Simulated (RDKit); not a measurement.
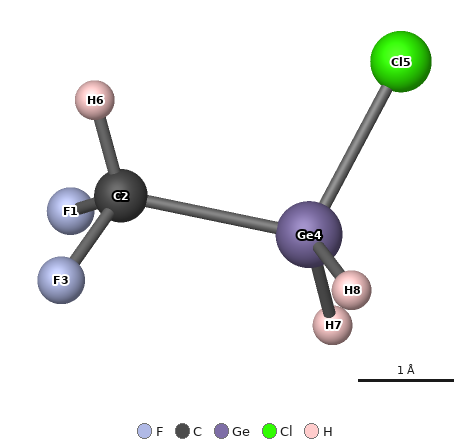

Figure 1. The structure as given in the input (ball-and-stick view, seen at a tilt; atoms are numbered from 1 in the order of the input). Sticks mark near contacts. Bond lengths as drawn: Cl–Ge 2.09 Å, C–F 1.36 Å, C–Ge 2.02 Å, C–H 1.10 Å and Ge–H 1.51 Å.

# Geometry relaxation, with input and output: CH3ClF2Ge

The run: geometry relaxation of CH3ClF2Ge. Method and program: UFF (RDKit 2026.09.1).

The geometry comes from this level: GFN2-xTB.

Input (run.py)
```python
# UFF minimise with RDKit
import json
import numpy as np
from rdkit import Chem
from rdkit.Chem import AllChem
from rdkit.Chem import rdDetermineBonds

molecule = Chem.MolFromXYZFile("mol.xyz")
rdDetermineBonds.DetermineBonds(molecule, charge=0)
print("perceived SMILES:", Chem.MolToSmiles(Chem.RemoveHs(molecule)))
symbols = [a.GetSymbol() for a in molecule.GetAtoms()]
start = molecule.GetConformer().GetPositions().copy()

ff = AllChem.UFFGetMoleculeForceField(molecule)
e0 = ff.CalcEnergy()
print(f"start   E = {e0:.5f} kcal/mol")
path, flag, n = [], 1, 0
while flag and n < 2000:
    flag = ff.Minimize(maxIts=50, forceTol=0.0001)
    n += 50
    path.append((n, ff.CalcEnergy(), molecule.GetConformer().GetPositions().tolist()))
    print(f"{n:5d}   E = {path[-1][1]:.5f} kcal/mol")
print("converged" if flag == 0 else "iteration limit reached")
final = molecule.GetConformer().GetPositions()
for a, p in zip(symbols, final):
    print(f"{a:<2} {p[0]:11.5f} {p[1]:11.5f} {p[2]:11.5f}")
print(f"energy gained {e0 - path[-1][1]:.4f} kcal/mol")
json.dump(dict(symbols=symbols, start=start.tolist(), start_energy=e0, energy=path[-1][1], final=final.tolist(), path=path, success=flag == 0), open("results.json", "w"))
```

File mol.xyz
```
8

F      0.105580    -0.768960     1.777180
C      0.709670    -0.123340     0.745410
F      1.748120    -0.904330     0.356180
Ge    -0.621830     0.070790    -0.766750
Cl    -1.546920     1.928200    -0.506690
H      1.132400     0.808650     1.144250
H     -1.633440    -1.040000    -0.662200
H      0.106420     0.028990    -2.087380
```

Launch command:
```bash
python run.py
```

The program's output
```
perceived SMILES: F[CH](F)[GeH2][Cl]
start   E = 5.42815 kcal/mol
   50   E = -0.45570 kcal/mol
converged
F      0.02649    -0.45290     1.89244
C      0.71205    -0.16249     0.72875
F      1.55855    -1.20943     0.41936
Ge    -0.55541     0.09627    -0.72298
Cl    -1.87156     1.74762    -0.24470
H      1.30557     0.76397     0.87021
H     -1.39185    -1.19470    -0.91336
H      0.21616     0.41167    -2.02973
energy gained 5.8838 kcal/mol
```

Results in brief

| quantity | value |
| --- | --- |
| outcome | converged |
| total energy | −0.000726 hartree |
| hardware | 1 thread of Arm Neoverse V2, 24 GiB of memory available, shared host |
| peak memory | 0.075 GiB |

The RDKit run behind this (8 atoms in its input) needed 0.14 s on one thread of Arm Neoverse V2. The machine was shared with other jobs, which can slow a run.
